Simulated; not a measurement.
# Is the response still linear at 0.35 V/Å? 1T-MnCl2 under 1T-ZrS2, AA

The dipole of a slab grows in proportion to a weak field along its normal. Does the weak-field slope carry to a strong field?

Set-up. Plane waves with PAW datasets (the program's set soft_2), PBE-D3(BJ); atoms held at their relaxed places, 18 Å of vacuum, dipole correction, cell area 11.53 Å², spin-polarised, 18×18 k-points, smearing 0.05 eV. Without field the slab has a gap of 1.03 eV.

| run | field (V/Å) | dipole (e·Å) |
| --- | --- | --- |
| run 1 | −0.10 | −0.06129 |
| run 2 | 0.00 | −0.00536 |
| run 3 | 0.10 | 0.05047 |
| run 4 | 0.35 | ? |

Q: Estimate the withheld value from the rows shown.

A least-squares line through the 3 rows shown has slope 0.558800 and intercept −0.005393; no row lies more than 0.00003 e·Å off it. A perfect conductor with that slope would be 180.95 × 0.55880 / 11.53 = 8.77 Å thick. At 0.35 it gives 0.558800 × 0.35 + (−0.005393) = 0.19019 e·Å, beyond the rows fitted. Rounding and scatter of the rows alone allow about ±0.00012 e·Å there.

The run itself gives 0.18986 e·Å: a miss of −0.00033 e·Å. That is under 1 % of the induced dipole, so the response is still linear.

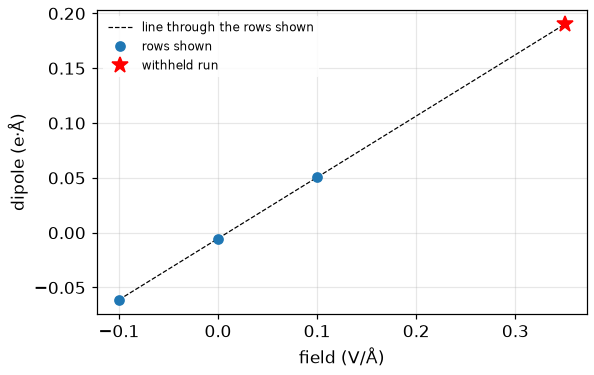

The fit and the withheld run.

Caveats: Ions are held, so this is the electronic response. Of the series that stay linear within 1 %, this collection keeps about one in seven, and it keeps all that bend.

Measured cost of this study's runs, whether or not they are used above (PBE-D3(BJ), spin-polarised, ZrMnS2Cl2, 6 atoms, cutoff 420 eV), all on 4 threads of Arm Neoverse V2, shared host:

| run | k-mesh | runs | wall time |
| --- | --- | --- | --- |
| cell relaxation | 12×12×1 | 1 | 2.9 min |
| SCF, bands and DOS | 18×18×1 | 2 | 57 to 62 s each |
| SCF and bands | 18×18×1 | 4 | 48 to 49 s each |
